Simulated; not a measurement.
# SiTe2 monolayer (2H) under uniaxial strain along the armchair direction, normal to a, with the width clamped, part 3 of 3

Aim: how do the optical modes of SiTe2 monolayer (2H) shift and split under this strain?

DFT PBE, scalar-relativistic, plane waves, PAW; PAW set soft_1.

So far, highest optical mode at the zone centre (no LO-TO term) (cm⁻¹): step 4 (zone-centre response at rest) 154; step 6 (strain 5 %) 152.

## (8) Modes of this member: uniaxial strain of -3 % along the armchair direction, normal to a, with the width clamped

The zone-centre modes follow for uniaxial strain of -3 % along the armchair direction, normal to a, with the width clamped.

Contents of input.yaml:

```yaml
crystal:
  lattice:
    - [3.57804124, 0.0, 0.0]
    - [-1.78902062, 3.0057143713, 0.0]
    - [0.0, 0.0, 31.0]
  atoms:
    - { symbol: Si, position: [0.3285341589, 0.6570683179, 0.3225806452] }
    - { symbol: Te, position: [0.6690662538, 0.3381325078, 0.3846683053] }
    - { symbol: Te, position: [0.6690662538, 0.3381325078, 0.2604929851] }
  periodic: [true, true, false]
kpoints:
  mp_grid: { grid: [15, 15, 1] }
hamiltonian:
  xc: pbe
  pseudopotentials: { kind: paw, paw: { folder: soft_1 } }
scf:
  occupations: { method: methfessel_paxton, width: 0.2 }
output:
  eigenvalues: true
phonons:
  method: dfpt
```

Launch:

```sh
$ dft run input.yaml --threads 4 --pin off --max-ram 16384MiB --backend cpu --events-out ev --progress --plain --runs-dir out
```

Numbers of over 12 decimals in the logs are rounded to 6 here.

The program printed:

```text
[...]
Crystal: 3 atoms, lattice volume = 333.392 Å³
Basis set: ecut = 420 eV, 6453 PW (Γ), exchange–correlation on 48×48×432 points (8 copies of the dense FFT grid, shifted against one another)
Bands: 22, of which v1, the nominal top of the filled ones, is band 18 counted from 1 (17 counted from 0)
Symmetry: 4 space group operations
[...]
k-point 63: bands = [... 14 lower, -8.8164, -8.1474, -6.6215, -5.8690, -4.7072, -2.6278, -0.6867, -0.5003]
  ° read free of the cell's end (the report's vacuum.weakly_bound_levels)
[...]
ASR residual: 3.759e-5 → 0.000e0 eV/Å²; symmetrization residual: 1.033e-5 eV/Å²
[...]
ASR residual per site (eV/Å²): 2.69e-5 3.68e-5 3.76e-5
  Γ frequencies (cm⁻¹): 0.00 0.00 0.00 60.42 62.35 123.27 159.82 167.71 172.09
[...]
[key lines of the parts left out:]
SCF converged after 10 iterations
Free energy (F): -14595.024302 eV
Fermi energy:    -4.672086 eV
```

The job ended after 1.8 min (4 threads of Arm Neoverse V2, shared host; peak memory 1.7 GiB; 6.9 min of CPU time).

Numbers from this step:

```yaml
sum_rule_residual_before_enforcement: 3.76e-5 eV/Å²
highest_optical_mode_at_the_zone_centre_no_lo_to_term: 172.1 cm⁻¹
lowest_optical_zone_centre_mode: 60.42 cm⁻¹
```

Patterns of degenerate modes are one choice out of their space. Modes at Γ, with each element's share of the kinetic energy:

```
mode  frequency (cm⁻¹)  symmetry  Si %  Te %
   1               0.0  acoustic    10    90
   2               0.0  acoustic    10    90
   3               0.0  acoustic    10    90
   4              60.4        B1     0   100
   5              62.4        A2     0   100
   6             123.3        A1     1    99
   7             159.8        A1    90    10
   8             167.7        B2    90    10
   9             172.1        B1    90    10
```

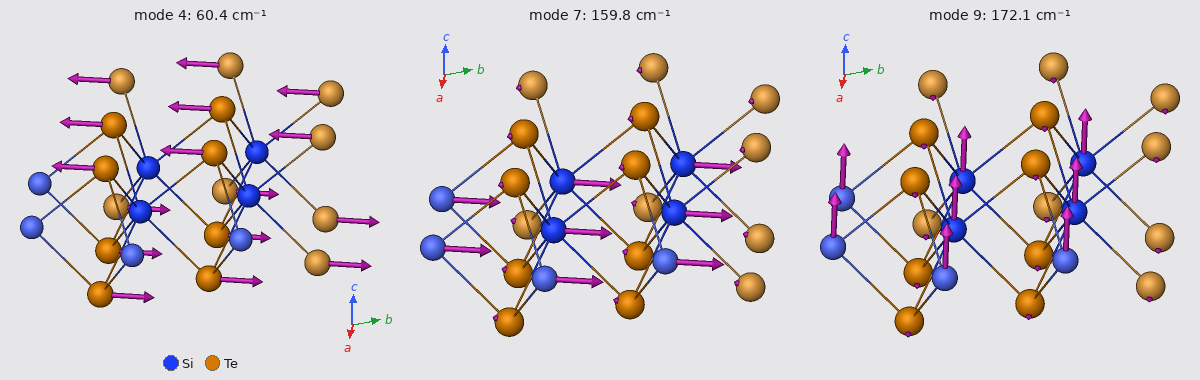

Displacement patterns of modes 4, 7 and 9 at Γ; arrows are exaggerated. 2×2×1 cells are drawn. Some periodic images of atoms are drawn too.

The lowest optical mode is real, 60.4 cm⁻¹, and the highest lies at 172.1 cm⁻¹.

For the highest optical mode at the zone centre (no LO-TO term), step 4 gave 154 cm⁻¹; this run, with strain -3 %, gives 172 cm⁻¹ (+12 %).

## (9) All members side by side

The members are set side by side, also those not shown above.

Energies are extrapolated to zero smearing, and E0 is that at rest; the cell is clamped and the atoms are relaxed; all runs use 15×15×1 k points and Methfessel-Paxton smearing of 0.2 eV. State of the crystal along the series:

```
strain (%)  E - E0 (meV/atom)
        -3              2.814
        -2               1.11
        -1             0.3448
         0                  0
         1             0.1262
         2              1.058
         3              3.066
         4              6.219
         5              10.37
```

Optical modes are counted from below at rest and tracked from member to member by their patterns, and modes that stay within 0.3 cm⁻¹ of each other stand once; labels, where given, are those at rest, then, where named, those of the strained cell; the cell is clamped and the atoms are relaxed; all runs use 15×15×1 k points and Methfessel-Paxton smearing of 0.2 eV. Optical modes along the series:

```
strain (%)  optical mode 1 E'' to A2 single part (cm⁻¹)  optical mode 2 E'' single part (cm⁻¹)  optical mode 3 A1' to A1 (cm⁻¹)  optical mode 4 E' to A1 single part (cm⁻¹)  optical mode 5 E' single part (cm⁻¹)  optical mode 6 A2'' (cm⁻¹)
        -3                                        62.35                                  60.42                            123.3                                       159.8                                 167.7                       172.1
        -2                                        59.05                                  57.37                            114.8                                       151.3                                 156.6                       168.4
        -1                                        55.36                                  54.25                            108.5                                       146.7                                 148.1                       162.1
         0                                        51.91                                  51.91                            110.3                                       147.2                                 147.2                         154
         1                                        48.97                                  50.41                            115.1                                       149.8                                 151.3                       146.5
         2                                        46.15                                  49.04                            117.9                                       153.3                                 154.4                       140.7
         3                                        43.44                                  47.06                            117.7                                       155.4                                 153.3                       136.2
         4                                        40.47                                  44.39                            114.5                                       153.9                                 147.6                       131.5
         5                                        36.55                                  41.05                            109.2                                       152.1                                 140.3                       125.6
```

Value and slope at zero strain of a cubic (a lower polynomial where under five rows exist) through the rows within 2 % of rest. Slopes at rest:

```
                                mode  frequency (cm⁻¹)  shift per percent of strain (cm⁻¹)
optical mode 1 E'' to A2 single part                52                               -3.18
      optical mode 2 E'' single part                52                               -1.87
            optical mode 3 A1' to A1             110.3                                4.13
 optical mode 4 E' to A1 single part               147                                 1.9
       optical mode 5 E' single part             147.5                                2.27
                 optical mode 6 A2''             154.1                               -8.06
```

## (10) Summary of results

```
members                                                          : 9
highest optical mode at the zone centre (no LO-TO term), at rest : 154.0 cm⁻¹
optical mode 3 A1' to A1, shift per percent                      : 4.13 cm⁻¹
optical mode 4 E' to A1 single part, shift per percent           : 1.90 cm⁻¹
optical mode 5 E' single part, shift per percent                 : 2.27 cm⁻¹
optical mode 6 A2'', shift per percent                           : -8.06 cm⁻¹
```

In words: The strain lowers the symmetry: the level at 147.2 cm⁻¹ splits, into 152.1 and 140.3 cm⁻¹ at +5 %. Within 2 % of rest several modes bend away from a straight line, so single slopes hold only near rest. The fastest shift in the table of slopes is -8.1 cm⁻¹ for each percent (optical mode 6 A2''). The width is clamped, so the contraction across the strain that a free sheet shows is left out. These are harmonic frequencies at zero temperature: anharmonic shifts, linewidths and thermal expansion are left out. Spin-orbit coupling is left out, which can matter for the heavy elements here. With no gap, or one that is small against the smearing, the frequencies hang on the k mesh and the smearing, most of all near Kohn anomalies. A semilocal functional can close a gap that the real compound would have, so the metallic treatment may be an artefact of the level. The starting cell was built on a prototype and not taken from a measurement. Only the zone centre was solved, so an instability at another wavevector cannot show here.

[Logs are printed without paths, hosts, clocks, repeated set-up lines and the standing remarks that a program may print on its own settings, such as how far it seeks lower states.]

[Hosts, paths, dates, database ids (printed as entryN), source tags and the programs' standing remarks are cut or masked in the printed files.]
